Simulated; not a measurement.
# RbLi: a trial structure relaxed

The task: take a trial cell of RbLi to zero force and stress.

Computed with an electronic-structure code (DFT PBE, scalar-relativistic, plane waves, PAW, unless a step's input says otherwise).

## Step 1: The starting structure

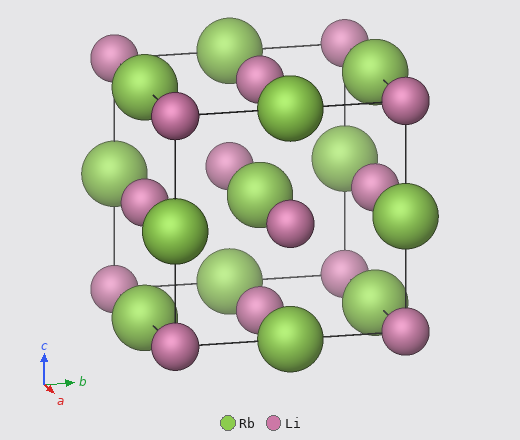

The starting structure, seen slightly off an axis (rubidium green, lithium pink). Atoms on the faces are drawn again on the opposite ones. The cell drawn here is the conventional one.

Coordinates:

```
CELL_PARAMETERS angstrom
0.00000 3.61832 3.61832
3.61832 0.00000 3.61832
3.61832 3.61832 0.00000
ATOMIC_POSITIONS crystal
Rb 0.50000 0.50000 0.50000
Li 0.00000 0.00000 0.00000
```

A structure generator made this guess: random cell by space group and Wyckoff sites (Fm-3m, No. 225). Lengths come from tabulated atomic sizes and are only a guess.

## Step 2: Probe: one point on a coarse mesh

Contents of input.yaml:

```yaml
crystal:
  lattice:
    - [0.0, 3.61832016, 3.61832016]
    - [3.61832016, 0.0, 3.61832016]
    - [3.61832016, 3.61832016, 0.0]
  atoms:
    - { symbol: Rb, position: [0.5, 0.5, 0.5] }
    - { symbol: Li, position: [0.0, 0.0, 0.0] }
basis:
  ecutwfc: 420
kpoints:
  mp_grid: { grid: [4, 4, 4] }
hamiltonian:
  xc: pbe
scf:
  occupations: { method: gaussian, width: 0.1 }
  lower_state_search: "off"
output:
  forces: true
  stress: true
  eigenvalues: true
```

The run is started by

```bash
dft run input.yaml --threads 1 --pin off --max-ram 2048MiB --backend cpu --events-out ev --progress --plain --runs-dir out
```

Standard output:

```text
Warning: RAYON_NUM_THREADS=1 ignored (pool sized by the plan → 1); use --threads N
Engine: dft, aarch64-unknown-linux-gnu
Pseudopotentials: kind: paw
Pseudopotential: Rb, paw, valence charge 9, recommended cutoff 420 eV (normal), Rb.paw
Pseudopotential: Li, paw, valence charge 3, recommended cutoff 420 eV (normal), Li.paw
Functional definition: PBE
  parameter kappa = 0.804
  parameter beta = 0.06672455060314922
  exchange = pbe_x(kappa = kappa, mu = beta*pi^2/3)
  correlation = pbe_c(beta = beta)
Crystal: 2 atoms, lattice volume = 94.744 Å³
Basis set: ecut = 420 eV, 1837 PW (Γ), exchange–correlation on 72×72×72 points (8 copies of the dense FFT grid, shifted against one another)
Bands: 10, of which v1, the nominal top of the filled ones, is band 6 counted from 1 (5 counted from 0)
Symmetry: 48 space group operations
Space group: Fm-3m (ITA 225), of the structure as read, at distance tolerance 4.6e-5 Å
k-points: 8 of 64
Non-local potential: Rb, projectors of the file, l = 0: 3, l = 1: 2, l = 2: 2
Non-local potential: Li, projectors of the file, l = 0: 3, l = 1: 2, l = 2: 1
PAW form: soft (Blöchl's): semilocal exchange-correlation on the pseudo side does not see the compensation charge
PAW one-centre angular grid: Rb, 110 points (default); XC on 64 Gauss nodes
PAW one-centre angular grid: Li, 110 points (default); XC on 64 Gauss nodes
Initial density: superposition of atomic densities (neutral atoms: chi_scale 0, normalization atom), corrected by the library's trained network
Initial wavefunctions: pseudopotential atomic-orbital guess
Functional: x = pbe(κ = 0.804, μ = 0.2195149727645171), c = pbe(β = 0.06672455060314922)
SCF iter   1: F=—  HF=-3471.345622 eV  |F-HF|=—  |Δ(HF+E_count)|=         —  Δρ=7.70e-4  dr2=7.51e-4  ethr=1.77e-3  ⟨swp⟩=6.1  Hψ=587  notcnv=0
preconditioner: auto → none  [insulator: Δε(μ)=0.394 eV  Ē_g=3.104 eV  σ=0.100 eV  W_gap=0.67  n_scr=14 (ndim 8)  ℏωp=5.4 eV  f_vac=0.000  D(μ)=0.98/eV (n_scr^D=0)  ε∞_Penn≈4.0]
SCF iter   2: F=—  HF=-3471.345741 eV  |F-HF|=—  |Δ(HF+E_count)|=   1.19e-4  Δρ=3.41e-4  dr2=1.42e-4  ethr=6.26e-6  ⟨swp⟩=2.0  Hψ=179  notcnv=0
SCF iter   3: F=—  HF=-3471.345818 eV  |F-HF|=—  |Δ(HF+E_count)|=   7.63e-5  Δρ=5.74e-5  dr2=2.11e-6  ethr=1.19e-6  ⟨swp⟩=2.0  Hψ=89  notcnv=0
SCF iter   4: F=—  HF=-3471.345818 eV  |F-HF|=—  |Δ(HF+E_count)|=   8.59e-8  Δρ=1.74e-5  dr2=1.21e-7  ethr=1.76e-8  ⟨swp⟩=2.8  Hψ=121  notcnv=0
iter 5 did not close the SCF: its close was put off for the readings that it lacked (scf_convergence_deferred on its scf_iter line)
SCF iter   5: F=-3471.345818 eV  HF=-3471.345818 eV  |F-HF|=4.18e-10  |Δ(HF+E_count)|=   9.47e-8  Δρ=5.03e-6  dr2=1.11e-8  ethr=1.01e-9  ⟨swp⟩=2.2  Hψ=121  notcnv=0
SCF iter   6: F=-3471.345818 eV  HF=-3471.345818 eV  |F-HF|=7.19e-11  |Δ(HF+E_count)|=   1.44e-9  Δρ=9.02e-7  dr2=1.67e-10  ethr=9.23e-11  ⟨swp⟩=3.1  Hψ=321  notcnv=0
SCF 1 converged in 6 iterations: F = -3471.345818 eV  dr2 = 1.67e-10
SCF converged after 6 iterations
Free energy (F): -3471.345818 eV
Harris-Foulkes:  -3471.345818 eV  (|F-HF|=7.19e-11)
Internal energy: -3471.340941 eV  (E = F + TS)
E sigma→0 (E₀):  -3471.343379 eV
Entropy (-TS):   -0.004876 eV (-2.438 meV/atom)
Fermi energy:    2.497336 eV
--- Per-component energies (eV) ---
  E_band       = -200.566944
  E_kinetic    = 212.307966
  E_local      = -797.930502  (includes V_loc(G=0)·N_el)
  E_nonlocal   = 140.695348
  E_hartree    = 221.020654
  E_xc         = -139.291554
  E_vxc        = -148.105241  (∫ρ·V_xc dr)
  E_paw        = -2639.058451  (= ΣΔE_a)
  E_vpaw       = -49.575922  (= ΣTr[D̂ρ^β])
  E_aug_tail   = 0.000012  (compensation charges beyond the density's cutoff)
  E_ewald      = -469.084415
  E_smearing   = -0.004876  (= −TS)
  E_closure    = 0.000000  (closes the sum)
  Σ components = -3471.345818   (vs F -3471.345818, Δ=0.00e0)
--- Forces (eV/Å), atoms counted from 1 ---
  atom   1  Rb    -0.00000000     0.00000000     0.00000000
  atom   2  Li    -0.00000000     0.00000000    -0.00000000
  max |Σ_I F_I| component: 9.61e-31 eV/Å
--- Stress (GPa, compression-positive) ---
        1.415859      -0.000000      -0.000000
       -0.000000       1.415859      -0.000000
       -0.000000      -0.000000       1.415859
  P = ⅓ Tr σ = 1.4159 GPa (14.159 kbar)
--- Band table (eV; the first three rows and the last of 8) ---
  k-point 0: bands = ["-45.7246", "-25.8916", "-9.9786", "-9.9786", "-9.9786", "-0.2545", "5.7948", "5.7948", "5.7948", "6.2660"]
  k-point 1: bands = ["-45.7246", "-25.8898", "-10.0293", "-9.9847", "-9.9847", "0.3500", "3.8608", "4.8985", "4.8985", "6.6522"]
  k-point 2: bands = ["-45.7246", "-25.8881", "-10.0787", "-9.9908", "-9.9908", "1.6554", "2.1352", "4.3942", "4.3942", "7.4086"]
  k-point 7: bands = ["-45.7246", "-25.8869", "-10.0441", "-10.0441", "-10.0152", "2.5281", "3.0402", "3.0402", "3.5855", "6.9846"]
```

Run time: 0.79 s. Hardware: 1 thread of Arm Neoverse V1, shared host; peak memory 0.28 GiB.

From the probe: pressure 1.4 GPa, largest force 0.00 eV/Å, gap on this mesh none (metal). A cheap, loose relaxation comes first.

## Step 3: Coarse relaxation

input.yaml: that of step 2 with these lines changed.

```diff
@@ -21 +21,6 @@
   eigenvalues: true
+relax:
+  adjacent_minimum: "off"
+  f_tol: 0.04
+  max_steps: 70
+  cell: { stress_tol: 0.4 }
```

The run is started by

```bash
dft run input.yaml --threads 1 --pin off --max-ram 2048MiB --backend cpu --events-out ev --progress --plain --runs-dir out
```

Standard output:

```text
Warning: RAYON_NUM_THREADS=1 ignored (pool sized by the plan → 1); use --threads N
[... 9 set-up lines as earlier in the session ...]
Crystal: 2 atoms, lattice volume = 94.744 Å³
Basis set: ecut = 420 eV, 1837 PW (Γ), exchange–correlation on 72×72×72 points (8 copies of the dense FFT grid, shifted against one another)
Bands: 10, of which v1, the nominal top of the filled ones, is band 6 counted from 1 (5 counted from 0)
[... 2 set-up lines as earlier in the session ...]
k-points: 8 of 64
[... 8 set-up lines as earlier in the session ...]
SCF iter   1: F=—  HF=-3471.345622 eV  |F-HF|=—  |Δ(HF+E_count)|=         —  Δρ=7.70e-4  dr2=7.51e-4  ethr=1.77e-3  ⟨swp⟩=6.1  Hψ=587  notcnv=0
preconditioner: auto → none  [insulator: Δε(μ)=0.394 eV  Ē_g=3.104 eV  σ=0.100 eV  W_gap=0.67  n_scr=14 (ndim 8)  ℏωp=5.4 eV  f_vac=0.000  D(μ)=0.98/eV (n_scr^D=0)  ε∞_Penn≈4.0]
SCF iter   2: F=—  HF=-3471.345741 eV  |F-HF|=—  |Δ(HF+E_count)|=   1.19e-4  Δρ=3.41e-4  dr2=1.42e-4  ethr=6.26e-6  ⟨swp⟩=2.0  Hψ=179  notcnv=0
SCF iter   3: F=—  HF=-3471.345818 eV  |F-HF|=—  |Δ(HF+E_count)|=   7.63e-5  Δρ=5.74e-5  dr2=2.11e-6  ethr=1.19e-6  ⟨swp⟩=2.0  Hψ=89  notcnv=0
SCF iter   4: F=—  HF=-3471.345818 eV  |F-HF|=—  |Δ(HF+E_count)|=   8.59e-8  Δρ=1.74e-5  dr2=1.21e-7  ethr=1.76e-8  ⟨swp⟩=2.8  Hψ=121  notcnv=0
iter 5 did not close the SCF: its close was put off for the readings that it lacked (scf_convergence_deferred on its scf_iter line)
SCF iter   5: F=-3471.345818 eV  HF=-3471.345818 eV  |F-HF|=4.18e-10  |Δ(HF+E_count)|=   9.47e-8  Δρ=5.03e-6  dr2=1.11e-8  ethr=1.01e-9  ⟨swp⟩=2.2  Hψ=121  notcnv=0
SCF iter   6: F=-3471.345818 eV  HF=-3471.345818 eV  |F-HF|=7.19e-11  |Δ(HF+E_count)|=   1.44e-9  Δρ=9.02e-7  dr2=1.67e-10  ethr=9.23e-11  ⟨swp⟩=3.1  Hψ=321  notcnv=0
SCF 1 converged in 6 iterations: F = -3471.345818 eV  dr2 = 1.67e-10
relax step   1: F+E_penalty+E_count = -3471.34581761 eV  Δ(F+E_penalty+E_count) = +0.000e0 eV  max|allowed force component| = 9.512e-30 eV/Å  Δτ_max = 0.0000 Å  P = +1.416 GPa  Ω = 94.744 Å³  (6 SCF iters, dr2 threshold 1.00e-7 eV, accepted)
Crystal: 2 atoms, lattice volume = 102.453 Å³
Basis set: ecut = 420 eV, 1989 PW (Γ), exchange–correlation on 72×72×72 points (8 copies of the dense FFT grid, shifted against one another)
Initial density: handed on by an earlier stage of this run
Initial wavefunctions: those handed on with the density
iter 1 solved again at ethr=4.12e-6 eV; its pass at ethr=3.10e-3 eV (dr2=4.94e-4 eV) is discarded
SCF iter   1: F=—  HF=-3471.399195 eV  |F-HF|=—  |Δ(HF+E_count)|=         —  Δρ=4.40e-4  dr2=5.67e-4  ethr=4.12e-6  ⟨swp⟩=2.1  Hψ=727  notcnv=0
preconditioner: auto → none  [insulator: Δε(μ)=0.409 eV  Ē_g=3.027 eV  σ=0.100 eV  W_gap=0.67  n_scr=14 (ndim 8)  ℏωp=5.2 eV  f_vac=0.000  D(μ)=0.97/eV (n_scr^D=0)  ε∞_Penn≈3.9]
SCF iter   2: F=—  HF=-3471.398952 eV  |F-HF|=—  |Δ(HF+E_count)|=   2.43e-4  Δρ=1.76e-4  dr2=5.66e-5  ethr=4.12e-6  ⟨swp⟩=2.2  Hψ=111  notcnv=0
SCF iter   3: F=—  HF=-3471.398941 eV  |F-HF|=—  |Δ(HF+E_count)|=   1.05e-5  Δρ=5.75e-5  dr2=4.20e-6  ethr=4.71e-7  ⟨swp⟩=2.0  Hψ=110  notcnv=0
SCF iter   4: F=-3471.398941 eV  HF=-3471.398941 eV  |F-HF|=5.10e-9  |Δ(HF+E_count)|=   6.86e-8  Δρ=4.79e-6  dr2=1.73e-8  ethr=1.67e-9  ⟨swp⟩=4.8  Hψ=504  notcnv=0
SCF 2 converged in 4 iterations: F = -3471.398941 eV  dr2 = 1.73e-8
relax step   2: F+E_penalty+E_count = -3471.39894117 eV  Δ(F+E_penalty+E_count) = -5.312e-2 eV  max|allowed force component| = 3.180e-29 eV/Å  Δτ_max = 0.0000 Å  P = +0.825 GPa  Ω = 102.453 Å³  energy of the carried Pulay correction = -1.945e-5 eV  (4 SCF iters, dr2 threshold 2.00e-7 eV, accepted)
Crystal: 2 atoms, lattice volume = 115.539 Å³
Basis set: ecut = 420 eV, 2229 PW (Γ), exchange–correlation on 72×72×72 points (8 copies of the dense FFT grid, shifted against one another)
iter 1 solved again at ethr=6.02e-6 eV; its pass at ethr=3.10e-3 eV (dr2=7.23e-4 eV) is discarded
SCF iter   1: F=—  HF=-3471.437246 eV  |F-HF|=—  |Δ(HF+E_count)|=         —  Δρ=5.05e-4  dr2=8.43e-4  ethr=6.02e-6  ⟨swp⟩=2.1  Hψ=763  notcnv=0
preconditioner: auto → none  [insulator: Δε(μ)=0.356 eV  Ē_g=2.895 eV  σ=0.100 eV  W_gap=0.67  n_scr=14 (ndim 8)  ℏωp=4.9 eV  f_vac=0.000  D(μ)=0.97/eV (n_scr^D=0)  ε∞_Penn≈3.8]
SCF iter   2: F=—  HF=-3471.436890 eV  |F-HF|=—  |Δ(HF+E_count)|=   3.56e-4  Δρ=2.01e-4  dr2=8.76e-5  ethr=6.02e-6  ⟨swp⟩=2.1  Hψ=109  notcnv=0
SCF iter   3: F=—  HF=-3471.436869 eV  |F-HF|=—  |Δ(HF+E_count)|=   2.12e-5  Δρ=6.38e-5  dr2=6.11e-6  ethr=7.30e-7  ⟨swp⟩=2.0  Hψ=110  notcnv=0
SCF iter   4: F=-3471.436869 eV  HF=-3471.436869 eV  |F-HF|=1.09e-8  |Δ(HF+E_count)|=   2.38e-7  Δρ=5.25e-6  dr2=2.42e-8  ethr=1.67e-9  ⟨swp⟩=5.2  Hψ=543  notcnv=0
SCF 3 converged in 4 iterations: F = -3471.436869 eV  dr2 = 2.42e-8
relax step   3: F+E_penalty+E_count = -3471.43686949 eV  Δ(F+E_penalty+E_count) = -3.793e-2 eV  max|allowed force component| = 2.901e-30 eV/Å  Δτ_max = 0.0000 Å  P = +0.162 GPa  Ω = 115.539 Å³  energy of the carried Pulay correction = -4.921e-5 eV  (4 SCF iters, dr2 threshold 2.00e-7 eV, accepted)
Basis set: ecut = 420 eV, 2229 PW (Γ), exchange–correlation on 80×80×80 points (8 copies of the dense FFT grid, shifted against one another)
Initial wavefunctions: pseudopotential atomic-orbital guess (no wavefunctions were taken with the density)
iter 1 solved again at ethr=1.11e-7 eV; its pass at ethr=3.10e-3 eV (dr2=1.34e-5 eV) is discarded
SCF iter   1: F=—  HF=-3471.435815 eV  |F-HF|=—  |Δ(HF+E_count)|=         —  Δρ=2.19e-4  dr2=1.51e-6  ethr=1.11e-7  ⟨swp⟩=4.0  Hψ=893  notcnv=0
preconditioner: auto → none  [insulator: Δε(μ)=0.356 eV  Ē_g=2.896 eV  σ=0.100 eV  W_gap=0.67  n_scr=14 (ndim 8)  ℏωp=4.9 eV  f_vac=0.000  D(μ)=0.97/eV (n_scr^D=0)  ε∞_Penn≈3.8]
SCF iter   2: F=—  HF=-3471.436692 eV  |F-HF|=—  |Δ(HF+E_count)|=   8.77e-4  Δρ=1.09e-4  dr2=3.47e-7  ethr=1.26e-8  ⟨swp⟩=2.0  Hψ=130  notcnv=0
SCF iter   3: F=—  HF=-3471.436969 eV  |F-HF|=—  |Δ(HF+E_count)|=   2.77e-4  Δρ=6.86e-6  dr2=6.56e-8  ethr=2.90e-9  ⟨swp⟩=2.0  Hψ=130  notcnv=0
SCF iter   4: F=—  HF=-3471.436969 eV  |F-HF|=—  |Δ(HF+E_count)|=   3.69e-7  Δρ=3.56e-6  dr2=1.11e-8  ethr=5.47e-10  ⟨swp⟩=1.6  Hψ=86  notcnv=0
SCF iter   5: F=-3471.436970 eV  HF=-3471.436970 eV  |F-HF|=5.04e-10  |Δ(HF+E_count)|=   2.21e-7  Δρ=3.60e-7  dr2=3.53e-10  ethr=1.07e-11  ⟨swp⟩=3.2  Hψ=320  notcnv=0
SCF 4 converged in 5 iterations: F = -3471.436970 eV  dr2 = 3.53e-10
relax step   4: F+E_penalty+E_count = -3471.43696954 eV  Δ(F+E_penalty+E_count) = -1.000e-4 eV  max|allowed force component| = 3.425e-30 eV/Å  Δτ_max = 0.0000 Å  P = +0.163 GPa  Ω = 115.539 Å³  stress off target by 1.63e-1 GPa  SCF on the basis re-selected at this cell (its energy is not comparable with the rows above)  (5 SCF iters)
basis re-selected at this cell: Δ(F+E_penalty+E_count) = -1.000e-4 eV, ΔP = +0.001 GPa vs the last step (what re-selecting the basis moved, of the pressure what is left beyond the Pulay correction that the steps carried, after the strain that the cell walked since its last selection, with what the two solves' SCF thresholds leave and, on support functions, any second-order correction that the steps lacked; it is no measure of the basis error at this ecutwfc). The dense FFT grid was sized anew with the basis: this SCF ran on 40×40×40 points, the steps before it on 36×36×36, so part of this shift can come from that change (see relax.cell in the input reference). This SCF's stress stands 1.63e-1 GPa from its target on what of the cell is left free (relax.cell.stress_tol is 4.00e-1 GPa) and its largest allowed force component is 3.42e-30 eV/Å (relax.f_tol is 4.00e-2 eV/Å): within both
SCF converged after 5 iterations
Free energy (F): -3471.436970 eV
Harris-Foulkes:  -3471.436970 eV  (|F-HF|=5.04e-10)
Internal energy: -3471.432136 eV  (E = F + TS)
E sigma→0 (E₀):  -3471.434553 eV
Entropy (-TS):   -0.004834 eV (-2.417 meV/atom)
Fermi energy:    1.552022 eV
--- Per-component energies (eV) ---
  E_band       = -211.767469
  E_kinetic    = 211.261334
  E_local      = -846.028198  (includes V_loc(G=0)·N_el)
  E_nonlocal   = 140.338295
  E_hartree    = 239.744231
  E_xc         = -138.693000
  E_vxc        = -147.303486  (∫ρ·V_xc dr)
  E_paw        = -2638.993287  (= ΣΔE_a)
  E_vpaw       = -49.523837  (= ΣTr[D̂ρ^β])
  E_aug_tail   = 0.000015  (compensation charges beyond the density's cutoff)
  E_ewald      = -439.061527
  E_smearing   = -0.004834  (= −TS)
  E_closure    = -0.000000  (closes the sum)
  Σ components = -3471.436970   (vs F -3471.436970, Δ=0.00e0)
--- Forces (eV/Å), atoms counted from 1 ---
  atom   1  Rb     0.00000000    -0.00000000     0.00000000
  atom   2  Li    -0.00000000     0.00000000     0.00000000
  max |Σ_I F_I| component: 6.82e-30 eV/Å
--- Stress (GPa, compression-positive) ---
        0.163345       0.000000       0.000000
        0.000000       0.163345       0.000000
        0.000000       0.000000       0.163345
  P = ⅓ Tr σ = 0.1633 GPa (1.633 kbar)
--- Band table (eV; the first three rows and the last of 8) ---
  k-point 0: bands = ["-46.6692", "-26.8744", "-10.9590", "-10.9590", "-10.9590", "-0.8310", "4.8260", "4.8260", "4.8260", "4.9731"]
  k-point 1: bands = ["-46.6692", "-26.8737", "-10.9830", "-10.9621", "-10.9621", "-0.3165", "2.9080", "3.9226", "3.9226", "5.5320"]
  k-point 2: bands = ["-46.6692", "-26.8731", "-11.0066", "-10.9651", "-10.9651", "0.9585", "1.1425", "3.4980", "3.4980", "5.9987"]
  k-point 7: bands = ["-46.6692", "-26.8727", "-10.9902", "-10.9902", "-10.9768", "1.5825", "2.1609", "2.1609", "2.5900", "5.7742"]
--- Relaxed structure (3 steps of the walk, 3 accepted, 1 SCFs on fresh bases) ---
  F+E_penalty+E_count = -3471.43696954 eV   max|allowed force component| = 3.425e-30 eV/Å   (the final SCF, on the basis selected at the relaxed cell)
  cell:  # Å, volume = 115.5388 Å³
    - [1.0445512667435958e-33, 3.8657397490349354, 3.8657397490349354]
    - [3.8657397490349354, 5.1272181081011875e-34, 3.8657397490349354]
    - [3.8657397490349354, 3.8657397490349354, -1.7515341363078595e-34]
  atoms:
    - { symbol: Rb, position: [0.5, 0.5, 0.5] }
    - { symbol: Li, position: [-5.54449835427112e-37, -2.3867064708934667e-45, 8.871197400953158e-36] }
```

Wall time 3.2 s (1 thread of Arm Neoverse V1, shared host); peak memory 0.3 GiB.

The steps of the relaxation:

| step | E - E(step 1) (eV/cell) | largest force component (eV/Å) | pressure (GPa) | volume (Å³) |
| --- | --- | --- | --- | --- |
| 1 | 0.0000 | 0.0000 | 1.42 | 94.74 |
| 2 | -0.0531 | 0.0000 | 0.82 | 102.45 |
| 3 | -0.0911 | 0.0000 | 0.16 | 115.54 |
| 4 | -0.0912 | 0.0000 | 0.16 | 115.54 |

Step 1 is the start. Step 4 repeats the geometry before it on a plane-wave basis chosen anew for that cell, so its energy need not be comparable with the rows above.

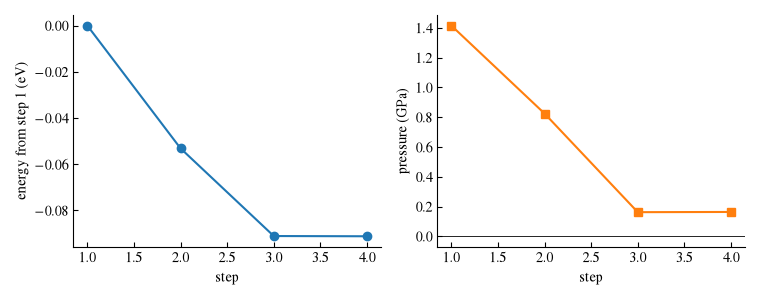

Energy and pressure along the relaxation.

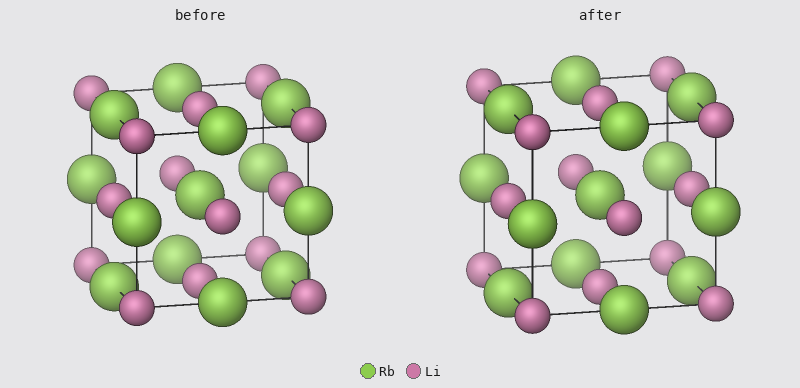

Before and after, at one scale.

Lengths and angles in the start's conventional setting:

|  | before | after | change |
| --- | --- | --- | --- |
| a (Å) | 7.237 | 7.731 | +6.8 % |
| b (Å) | 7.237 | 7.731 | +6.8 % |
| c (Å) | 7.237 | 7.731 | +6.8 % |
| volume (Å³/atom) | 47.37 | 57.77 | +21.9 % |
| shortest distance (Å) | 3.618 | 3.866 | +6.8 % |
| space group (0.01 Å) | Fm-3m | Fm-3m | same |

Forces and stress were held to the start's 48 operations: a distortion of lower symmetry was not tested.

(Continued in part 2 of 2.)
